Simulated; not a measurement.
# Structural relaxation of random alloy of the zinc-blende GaP-GaAs line, x = 0.625 (64 atoms), part 3 of 3

How does random alloy of the zinc-blende GaP-GaAs line, x = 0.625 (64 atoms) relax, and what do bonds, charges and levels look like afterwards?

Kohn-Sham DFT, PBE, PAW (set soft_2), plane waves.

The cell: 32 Ga, 12 P and 20 As. The host structure and its lattice constant were typed by rule, without a check against the phase diagram. Only the Γ point is sampled in the main run, in a cell whose shortest periodic width is 11 Å.

So far. Step 3 (Cell and atoms relaxed): The relaxation changed the energy by -14.6 meV/atom, and atoms moved by 0.059 Å r.m.s., 0.11 Å at most. Step 6 (K-mesh 2×2×2): Forces differ from those of the single point at the relaxed geometry by 11 meV/Å r.m.s.; the energy by -87 meV/atom, the pressure by -0.20 GPa and the gap by +0.015 eV. It took 5.9 min and 8 cycles; the reference's time can't be set against it, since the two runs asked for unlike analyses.

## (7) Functional HSE06

HSE06 mixes in a quarter of exact exchange at short range, which counters self-interaction, at a higher cost.

This step: Kohn-Sham DFT, HSE06, PAW (set soft_2), plane waves.

The input, input.yaml:

```yaml
crystal:
  lattice:
    - [11.31834, 0.00164, -0.00128]
    - [0.00164, 11.31645, 0.00194]
    - [-0.00128, 0.00194, 11.31833]
  atoms:
    [... the 64 atom lines of step 5 ...]
kpoints:
  mp_grid: { grid: [1, 1, 1] }
hamiltonian:
  xc: hse06
scf:
  occupations: { method: fermi_dirac, width: 0.025 }
output:
  forces: true
  stress: true
  populations: true
  dos:
    method: { smearing: { sigma: 0.08 } }
    de: 0.05
    projected: { site_lists: { As: [As], Ga: [Ga], P: [P] } }
  eigenvalues: true
```

Command:

```bash
$ dft run input.yaml --threads 4 --pin off --max-ram 8192MiB --backend cpu --events-out ev --progress --plain --runs-dir out
```

Numbers of over 12 decimals in the logs are rounded to 6 here.

Output:

```text
Warning: output.stress: scf.convergence.dr2_threshold = 1e-7 eV (the SCF's general default) is looser than the 1.6e-9 eV advised for a printed stress (1e-10 eV for each atom of the cell: 64, of which 16 are counted). What an SCF threshold leaves in a stress goes as its square root, and in the free energy as the threshold itself, and one threshold admits the most on a small cell: [...]
Warning: output.stress: scf.exx.energy_threshold = 1e-6 eV is looser than the 1.6e-7 eV advised for a stress under a hybrid functional (1e-8 eV for each atom of the cell: 64, of which 16 are counted). Every SCF of the exchange loop can meet its threshold on dr2 while the loop round them stops early: [...]
exact exchange: scf.exx.singularity resolves to wigner_seitz, which cuts the screened interaction at the faces of the exchange supercell's Wigner-Seitz cell, so that each pair interacts once, at the shortest of its separations (the periodic images that this leaves out come, [...]
[...]
Crystal: 64 atoms, lattice volume = 1449.690 Å³
Basis set: ecut = 420 eV, 28353 PW (Γ), exchange–correlation on 160×160×160 points (8 copies of the dense FFT grid, shifted against one another)
Bands: 466, of which v1, the nominal top of the filled ones, is band 388 counted from 1 (387 counted from 0)
Symmetry: 1 space group operations
[...]
k-points: 1
[...]
SCF iter   1: F=—  HF=-227265.781374 eV  |F-HF|=—  |Δ(HF+E_count)|=         —  Δρ=1.77e-3  dr2=2.67e-2  ethr=1.77e-3  ⟨swp⟩=11.0  Hψ=1825  notcnv=0
[...]
SCF iter   5: F=—  HF=-227265.793684 eV  |F-HF|=—  |Δ(HF+E_count)|=   2.51e-5  Δρ=7.99e-5  dr2=1.28e-4  ethr=1.21e-8  ⟨swp⟩=5.0  Hψ=2034  notcnv=0  defer=20
eigensolver tolerance schedule calibrated: the retry pair's looser diagonalisation under-reported the residual by θ = 0.26 (0.26/decade); ethr = c·dr2/N_el runs at the constant in force after the calibration composes with the one it found (an armed cap, an earlier calibration), c = 1.5e-2
SCF iter   6: F=-227265.793695 eV  HF=-227265.793696 eV  |F-HF|=3.64e-7  |Δ(HF+E_count)|=   1.19e-5  Δρ=1.86e-5  dr2=5.97e-6  ethr=2.45e-9  ⟨swp⟩=5.0  Hψ=1321  notcnv=0  defer=20
SCF 1 stopped early in 6 iterations: F = -227265.793695 eV  dr2 = 5.97e-6
[...]
Exchange kernel: α = 0.2500, screened, ω = 0.2079 Å⁻¹, Wigner–Seitz truncation, v(0) = 959.1224 eV·Å³, q-mesh 1×1×1, nearest image of the exchange supercell L = 11.32 Å, pair-density grid 50×50×50, without the augmentation charges, whose exchange is taken in its separable form (sized by the pseudopotential files, [...]
Frozen-core exchange: fock
SCF iter   1: F=—  HF=-227314.115737 eV  |F-HF|=—  |Δ(HF+E_count)|=         —  Δρ=1.26e-2  dr2=9.09e-1  ethr=7.69e-9  ⟨swp⟩=20.0  Hψ=3305  notcnv=5
[...]
SCF iter   8: F=—  HF=-227313.834870 eV  |F-HF|=—  |Δ(HF+E_count)|=   7.58e-3  Δρ=2.35e-4  dr2=7.86e-4  ethr=6.02e-9  ⟨swp⟩=5.0  Hψ=1799  notcnv=0
SCF iter   9: F=-227313.834518 eV  HF=-227313.834534 eV  |F-HF|=1.69e-5  |Δ(HF+E_count)|=   3.36e-4  Δρ=3.51e-5  dr2=2.51e-5  ethr=6.02e-9  ⟨swp⟩=4.0  Hψ=1479  notcnv=0
SCF 2 stopped early in 9 iterations: F = -227313.834518 eV  dr2 = 2.51e-5
  Residual-converged pass: ⟨swp⟩=3.0  Hψ=1081  notcnv=0  max |occ|·‖R‖ = 6.1e-6 eV (tolerance 6.7e-6 eV)  dr2=2.51e-5  dr2_onsite=6.74e-6  max |Δocc| = 2.0e-19
hybrid outer 1: dexx = +3.287e-1 eV, tail = 1.31e-3 eV
[...]
Frozen-core exchange: fock
SCF iter   1: F=—  HF=-227313.833237 eV  |F-HF|=—  |Δ(HF+E_count)|=         —  Δρ=6.03e-5  dr2=7.07e-5  ethr=8.44e-7  ⟨swp⟩=12.0  Hψ=1218  notcnv=0
[...]
SCF iter   8: F=—  HF=-227313.833273 eV  |F-HF|=—  |Δ(HF+E_count)|=   4.38e-8  Δρ=6.11e-7  dr2=2.00e-8  ethr=3.27e-12 (applied; sched 1.00e-12)  ⟨swp⟩=12.0  Hψ=1039  notcnv=0
SCF iter   9: F=-227313.833273 eV  HF=-227313.833273 eV  |F-HF|=5.82e-10  |Δ(HF+E_count)|=   4.42e-9  Δρ=1.43e-7  dr2=9.37e-10  ethr=3.26e-12 (applied; sched 1.00e-12)  ⟨swp⟩=4.0  Hψ=888  notcnv=0
SCF 3 converged in 9 iterations: F = -227313.833273 eV  dr2 = 9.37e-10
[...]
hybrid outer 2: dexx = +3.608e-5 eV, tail = 6.11e-7 eV, Δε = 3.11e-3 eV (about 9.11e-5 eV left of the loop's levels), ΔF = 6.02e-3 eV/Å (tail 8.05e-4)
[...]
Frozen-core exchange: fock
SCF iter   1: F=—  HF=-227313.833269 eV  |F-HF|=—  |Δ(HF+E_count)|=         —  Δρ=1.84e-6  dr2=6.69e-8  ethr=3.94e-10  ⟨swp⟩=10.0  Hψ=2495  notcnv=0
[...]
SCF iter   3: F=-227313.833269 eV  HF=-227313.833269 eV  |F-HF|=2.56e-9  |Δ(HF+E_count)|=   1.51e-9  Δρ=2.23e-7  dr2=9.24e-9  ethr=3.39e-12 (applied; sched 1.00e-12)  ⟨swp⟩=3.0  Hψ=873  notcnv=0
SCF 4 converged in 3 iterations: F = -227313.833269 eV  dr2 = 9.24e-9
[...]
hybrid SCF converged: 3 outer / 21 inner (+6 warm-up), last move |dexx| = 2.37e-8 eV, tail = 1.92e-8 eV
Stability not checked: this state was not tested for a lower state beside it, because the functional holds exact exchange (a hybrid, or Hartree-Fock), whose exchange loop this test does not read (fock_operator; see scf.lower_state_search)
Free energy (F): -227313.833269 eV
Frozen-core exchange: fock
[...]
Internal energy: -227313.833269 eV  (E = F + TS)
E sigma→0 (E₀):  -227313.833269 eV
Fermi energy:    7.668662 eV
[...]
Σ components = -227313.833269   (vs F -227313.833269, Δ=0.00e0)
--- Forces (eV/Å), atoms counted from 1 ---
  atom   1  Ga     0.01561619    -0.02365756    -0.01197340
  atom   2  P     -0.01252444     0.00815888     0.00829846
  atom   3  Ga    -0.02084676     0.02529489     0.00915271
  atom   4  As     0.00175453     0.00098944    -0.00563532
[...]
atom  64  As     0.01095346    -0.00514206    -0.00530484
  max |Σ_I F_I| component: 6.60e-5 eV/Å
--- Stress (GPa, compression-positive) ---
       -2.053386      -0.014909       0.011590
       -0.014909      -2.037617      -0.017630
        0.011590      -0.017630      -2.054159
  P = ⅓ Tr σ = -2.0484 GPa (-20.484 kbar)
--- Band table (eV) ---
[...]
--- Löwdin populations: 64 sites ---
  site symbol       q [e]
     0     Ga     12.8757
     1      P      5.0701
     2     Ga     12.8844
[...]
63     As     15.0877
  spilling = 0.001788 (of n_electrons = 776.000000)
```

It took 11 min on 4 threads of Intel Xeon Platinum 8259CL at 2.50GHz (Skylake/Cascade Lake), shared host; peak memory 5.1 GiB; 43 min of CPU time.

The program notes that the exchange threshold is loose for the stress and the SCF threshold is loose for the stress.

Geometry and reference: those of the single point at the relaxed geometry.

Forces differ from those of the single point at the relaxed geometry by 15 meV/Å r.m.s.; the pressure by -2.0 GPa and the gap by +0.94 eV. It took 11 min and 27 cycles; the reference's time can't be set against it, since the two runs asked for unlike analyses.

Numbers from this run:

```yaml
free_energy: -227313.8333 eV
free_energy_per_atom: -3551.7786 eV/atom
scf_cycles: 27
pressure: -2.048 GPa
r_m_s_force_component: 0.0151 eV/Å
longest_force: 0.05391 eV/Å
fermi_energy: 7.669 eV
spacing_of_highest_filled_and_lowest_empty_level: 1.555 eV
spilling_of_the_projection: 0.001788
```

Löwdin charges by element (they lack the spilled electrons, 0.022 e an atom on average):

| element | coordination | atoms | mean charge (e) | spread | least | most |
| --- | --- | --- | --- | --- | --- | --- |
| As | all | 20 | -0.0855 | 0.0018 | -0.0886 | -0.0804 |
| Ga | all | 32 | 0.124 | 0.0051 | 0.114 | 0.136 |
| P | all | 12 | -0.0718 | 0.0019 | -0.0769 | -0.0701 |

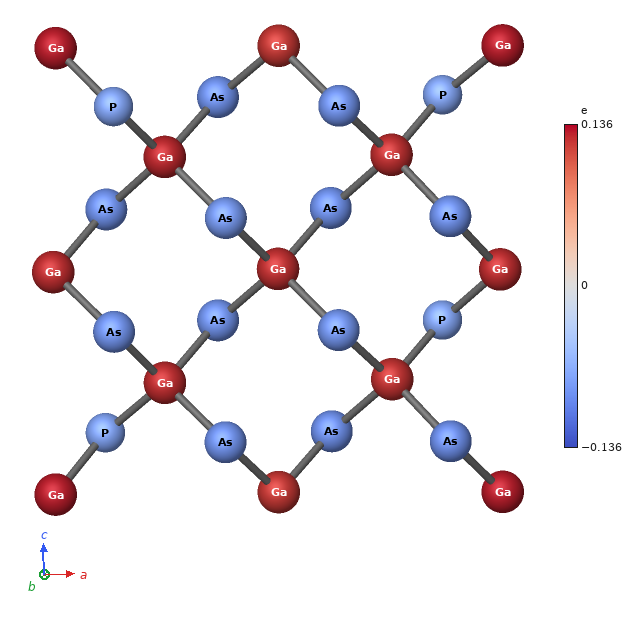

Atoms coloured by Löwdin charge. Drawn is a slice 5 Å thick, seen along the normal of the ac plane.

States in the cell by windows of 1 eV, zero at the Fermi level; the larger projections on atomic orbitals stand beside the total:

| from (eV) | to (eV) | total | As p | Ga p | P p | Ga s | As s | P s |
| --- | --- | --- | --- | --- | --- | --- | --- | --- |
| -14 | -13 | 12.0 | 0.3 | 2.5 | 0.2 | 2.7 | 4.4 | 1.8 |
| -13 | -12 | 32.0 | 0.6 | 7.0 | 0.4 | 5.0 | 12.2 | 6.2 |
| -12 | -11 | 18.0 | 0.0 | 5.0 | 0.0 | 0.0 | 7.4 | 5.1 |
| -11 | -9 | 0.0 | 0.0 | 0.0 | 0.0 | 0.0 | 0.0 | 0.0 |
| -9 | -8 | 2.6 | 0.6 | 0.0 | 0.6 | 1.4 | 0.0 | 0.0 |
| -8 | -7 | 23.4 | 6.3 | 1.6 | 4.3 | 10.8 | 0.1 | 0.1 |
| -7 | -6 | 24.0 | 6.2 | 2.4 | 4.2 | 8.3 | 1.6 | 1.0 |
| -6 | -5 | 2.4 | 0.6 | 0.1 | 0.6 | 0.7 | 0.3 | 0.1 |
| -5 | -4 | 57.6 | 19.6 | 17.6 | 13.6 | 4.0 | 1.3 | 0.8 |
| -4 | -3 | 12.0 | 4.8 | 4.1 | 3.0 | 0.0 | 0.0 | 0.0 |
| -3 | -2 | 45.3 | 18.4 | 12.4 | 14.1 | 0.0 | 0.0 | 0.0 |
| -2 | -1 | 18.7 | 11.6 | 4.8 | 2.1 | 0.0 | 0.0 | 0.0 |
| -1 | 0 | 6.0 | 3.6 | 0.8 | 1.5 | 0.0 | 0.0 | 0.0 |
| 0 | 1 | 2.4 | 0.0 | 0.1 | 0.0 | 1.3 | 0.5 | 0.4 |
| 1 | 2 | 25.9 | 2.7 | 8.6 | 1.8 | 6.5 | 2.3 | 1.4 |
| 2 | 3 | 29.6 | 4.3 | 10.9 | 2.5 | 6.7 | 1.7 | 1.0 |
| 3 | 4 | 18.1 | 2.2 | 7.8 | 1.4 | 1.8 | 1.2 | 1.0 |
| 4 | 5 | 40.0 | 7.9 | 14.9 | 5.4 | 4.5 | 0.0 | 0.0 |

Between -26 and -14 eV lie 322 more states.

The stored curve holds about 576 of the 776 electrons; the rest, give or take the few that broadening carries across the Fermi level, lie in deeper levels below its range.

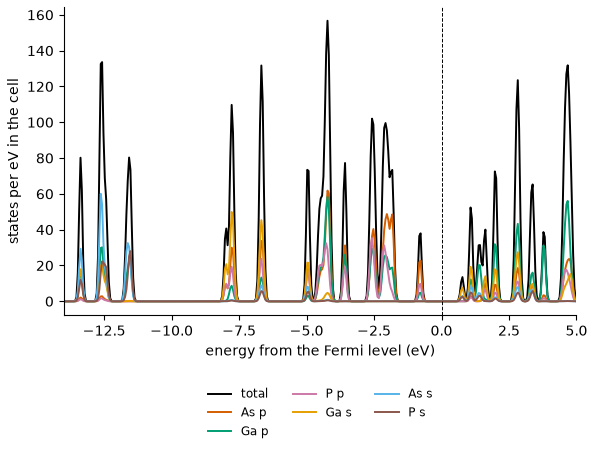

Total and projected density of states, with the broadening of the input.

The levels nearest the highest filled one (over half full), pooled over k-points and spins:

| level less the highest filled one (eV) | occupation |
| --- | --- |
| -1.03 | 2 |
| -1.02 | 2 |
| -0.993 | 2 |
| -0.0126 | 2 |
| -0.0123 | 2 |
| 0 | 2 |
| 1.56 | 0 |
| 1.88 | 0 |
| 1.88 | 0 |
| 1.88 | 0 |
| 1.89 | 0 |
| 2.14 | 0 |

## (8) Functional r2SCAN (500 eV)

The meta-GGA r2SCAN uses the kinetic energy density as well as the density and its gradient. Besides, the cutoff goes from 420 to 500 eV.

This step: Kohn-Sham DFT, r2SCAN, PAW (set soft_2), plane waves.

input.yaml: that of step 7 with these lines changed.

```diff
@@ -10,3 +10,3 @@
 hamiltonian:
-  xc: hse06
+  xc: r2scan
 scf:
```

Output:

```text
[...]
Crystal: 64 atoms, lattice volume = 1449.690 Å³
Basis set: ecut = 500 eV, 36785 PW (Γ), exchange–correlation on 360×360×360 points (64 copies of the dense FFT grid, shifted against one another)
Bands: 466, of which v1, the nominal top of the filled ones, is band 388 counted from 1 (387 counted from 0)
Symmetry: 1 space group operations
[...]
k-points: 1
[...]
SCF iter   1: F=—  HF=-227714.545168 eV  |F-HF|=—  |Δ(HF+E_count)|=         —  Δρ=9.36e-3  dr2=5.69e-1  dr2_τ=1.71e-1  ethr=1.77e-3  ⟨swp⟩=7.0  Hψ=1847  notcnv=0  defer=4
[...]
SCF iter   8: F=—  HF=-227714.862691 eV  |F-HF|=—  |Δ(HF+E_count)|=   4.43e-7  Δρ=4.91e-6  dr2=6.37e-7  dr2_τ=7.93e-9  ethr=5.44e-10  ⟨swp⟩=3.0  Hψ=752  notcnv=0  defer=73
SCF iter   9: F=-227714.862691 eV  HF=-227714.862691 eV  |F-HF|=1.69e-8  |Δ(HF+E_count)|=   7.27e-8  Δρ=1.85e-6  dr2=5.30e-8  dr2_τ=9.70e-10  ethr=1.29e-11  ⟨swp⟩=14.0  Hψ=2894  notcnv=0
SCF 1 converged in 9 iterations: F = -227714.862691 eV  dr2 = 5.30e-8
[...]
SCF converged after 9 iterations
Free energy (F): -227714.862691 eV
[...]
Internal energy: -227714.862691 eV  (E = F + TS)
E sigma→0 (E₀):  -227714.862691 eV
Fermi energy:    7.649098 eV
[...]
Σ components = -227714.862691   (vs F -227714.862691, Δ=0.00e0)
--- Forces (eV/Å), atoms counted from 1 ---
  atom   1  Ga     0.01894332    -0.02194759    -0.01372486
  atom   2  P     -0.01576896     0.00864128     0.01012384
  atom   3  Ga    -0.02180799     0.02721262     0.00807284
  atom   4  As     0.00121077     0.00039017    -0.00685406
[...]
atom  64  As     0.01382835    -0.00610331    -0.00460123
  max |Σ_I F_I| component: 6.33e-6 eV/Å
--- Stress (GPa, compression-positive) ---
       -2.623856      -0.014574       0.011331
       -0.014574      -2.609458      -0.017279
        0.011331      -0.017279      -2.623719
  P = ⅓ Tr σ = -2.6190 GPa (-26.190 kbar)
--- Band table (eV) ---
[...]
--- Löwdin populations: 64 sites ---
  site symbol       q [e]
     0     Ga     12.8918
     1      P      5.0473
     2     Ga     12.8908
[...]
63     As     15.0839
  spilling = 0.001856 (of n_electrons = 776.000000)
```

Elapsed: 93 s, on 4 threads; peak memory 4.6 GiB; 5.8 min of CPU time.

Geometry and reference: those of the single point at the relaxed geometry.

Forces differ from those of the single point at the relaxed geometry by 17 meV/Å r.m.s.; the pressure by -2.6 GPa and the gap by +0.49 eV. It took 93 s and 9 cycles; the reference's time can't be set against it, since the two runs asked for unlike analyses.

## (9) Functional PBEsol

PBEsol restores the gradient expansion of exchange for slowly varying densities and usually gives shorter bonds in solids than PBE.

This step: Kohn-Sham DFT, PBEsol, PAW (set soft_2), plane waves.

input.yaml: that of step 8 with these lines changed.

```diff
@@ -10,3 +10,3 @@
 hamiltonian:
-  xc: r2scan
+  xc: pbesol
 scf:
```

Output:

```text
[...]
Crystal: 64 atoms, lattice volume = 1449.690 Å³
Basis set: ecut = 420 eV, 28353 PW (Γ), exchange–correlation on 160×160×160 points (8 copies of the dense FFT grid, shifted against one another)
Bands: 466, of which v1, the nominal top of the filled ones, is band 388 counted from 1 (387 counted from 0)
Symmetry: 1 space group operations
[...]
k-points: 1
[...]
SCF iter   1: F=—  HF=-224938.959913 eV  |F-HF|=—  |Δ(HF+E_count)|=         —  Δρ=1.52e-3  dr2=6.42e-2  ethr=1.77e-3  ⟨swp⟩=7.0  Hψ=1848  notcnv=0  defer=14
[...]
SCF iter   7: F=—  HF=-224938.883671 eV  |F-HF|=—  |Δ(HF+E_count)|=   5.67e-6  Δρ=5.59e-6  dr2=8.08e-7  ethr=4.46e-10  ⟨swp⟩=2.0  Hψ=787  notcnv=0  defer=67
SCF iter   8: F=-224938.883671 eV  HF=-224938.883671 eV  |F-HF|=3.73e-8  |Δ(HF+E_count)|=   6.07e-7  Δρ=1.37e-6  dr2=2.99e-8  ethr=1.29e-11  ⟨swp⟩=13.0  Hψ=3427  notcnv=0
SCF 1 converged in 8 iterations: F = -224938.883671 eV  dr2 = 2.99e-8
[...]
SCF converged after 8 iterations
Free energy (F): -224938.883671 eV
[...]
Internal energy: -224938.883632 eV  (E = F + TS)
E sigma→0 (E₀):  -224938.883652 eV
Entropy (-TS):   -0.000039 eV (-0.001 meV/atom)
Fermi energy:    7.484595 eV
[...]
Σ components = -224938.883671   (vs F -224938.883671, Δ=0.00e0)
--- Forces (eV/Å), atoms counted from 1 ---
  atom   1  Ga     0.00833620    -0.01126369    -0.00278017
  atom   2  P     -0.01349430     0.00325459     0.00435622
  atom   3  Ga    -0.01057395     0.01525233    -0.00221690
  atom   4  As     0.00062829     0.00280016    -0.00769764
[...]
atom  64  As     0.00781296    -0.00472492    -0.00468756
  max |Σ_I F_I| component: 2.54e-6 eV/Å
--- Stress (GPa, compression-positive) ---
       -2.875947      -0.012836       0.010103
       -0.012836      -2.862462      -0.015308
        0.010103      -0.015308      -2.875821
  P = ⅓ Tr σ = -2.8714 GPa (-28.714 kbar)
--- Band table (eV) ---
[...]
--- Löwdin populations: 64 sites ---
  site symbol       q [e]
     0     Ga     12.9415
     1      P      5.0050
     2     Ga     12.9415
[...]
63     As     15.0355
  spilling = 0.001661 (of n_electrons = 776.000000)
```

Wall time 36 s (4 threads); peak memory 2.2 GiB.

Geometry and reference: those of the single point at the relaxed geometry.

Forces differ from those of the single point at the relaxed geometry by 8.5 meV/Å r.m.s.; the pressure by -2.9 GPa and the gap by -0.075 eV.

## (10) All settings compared

Differences are against the single point at the relaxed geometry (Kohn-Sham DFT, PBE, PAW (set soft_2), plane waves), whose r.m.s. force component is 0.0048 eV/Å. Energies are set beside the reference only for runs with its functional, potentials and electron count. Times are for 4 threads of Intel Xeon Platinum 8259CL at 2.50GHz (Skylake/Cascade Lake), shared host. The reference's time includes grids, which some other runs skip.

| run | Δ force, r.m.s. (meV/Å) | Δ energy (meV/atom) | Δ pressure (GPa) | Δ gap (eV) | cycles | time | host memory (GiB) |
| --- | --- | --- | --- | --- | --- | --- | --- |
| reference | - | - | - | - | 9 | 38 s | 2.2 |
| k-mesh 2×2×2 | 11.3 | -86.8 | -0.198 | 0.0145 | 8 | 5.9 min | 6.2 |
| functional HSE06 | 14.9 | - | -2.03 | 0.945 | 27 | 11 min | 5.1 |
| functional r2SCAN (500 eV) | 16.5 | - | -2.60 | 0.490 | 9 | 93 s | 4.6 |
| functional PBEsol | 8.45 | - | -2.85 | -0.0746 | 8 | 36 s | 2.2 |

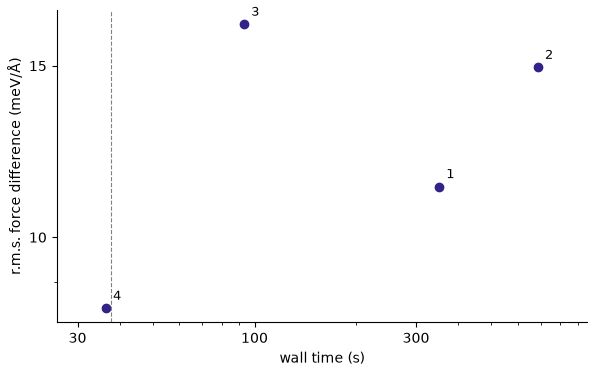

Force difference from the reference against wall time; the dashed line marks the reference's time. Points: 1 k-mesh 2×2×2; 2 functional HSE06; 3 functional r2SCAN (500 eV); 4 functional PBEsol.

## (11) Results

- energy change in the relaxation: -14.62 meV/atom
- r.m.s. displacement: 0.059 Å
- largest displacement: 0.106 Å
- free energy per atom: -3551.0278 eV/atom
- density: 4.698 g/cm³
- pressure: -0.02052 GPa
- r.m.s. force component: 0.0048 eV/Å
- gap (highest filled to lowest empty level): 0.6108 eV
- wall time of the 7 DFT runs: 22 min

**Reading.** Relaxation lowers the energy by 14.6 meV/atom and moves atoms by 0.059 Å r.m.s.; the r.m.s. force component goes from 0.34 to 0.0048 eV/Å. Displacements are taken in the final cell, so they leave out its strain. By the final cutoffs no bond was broken or made. The cell shrank by 0.1 % in volume. From the first step to the last the energy fell by 0.936 eV, across changes of basis, and the largest move was 0.11 Å (Ga51). The Ga-P bonds change most in mean length: from 2.451 Å (spread 0.024) to 2.410 Å (spread 0.010). With the cutoffs above, all As atoms have 4, all Ga atoms have 4 and all P atoms have 4 bonded neighbours. The highest filled and lowest empty levels differ by 0.611 eV (at Γ alone); a semilocal functional tends to put such gaps too low.

Among the changes of functional, dispersion, potentials or spin set against this reference, functional r2SCAN (500 eV) moves the forces most, by 17 meV/Å r.m.s. The gap changes by +0.94 eV with HSE06.

[Logs are printed without paths, hosts, clocks, repeated set-up lines and the standing remarks that a program may print on its own settings, such as how far it seeks lower states.]

[Hosts, paths, dates, database ids (printed as entryN), source tags and the programs' standing remarks are cut or masked in the printed files.]
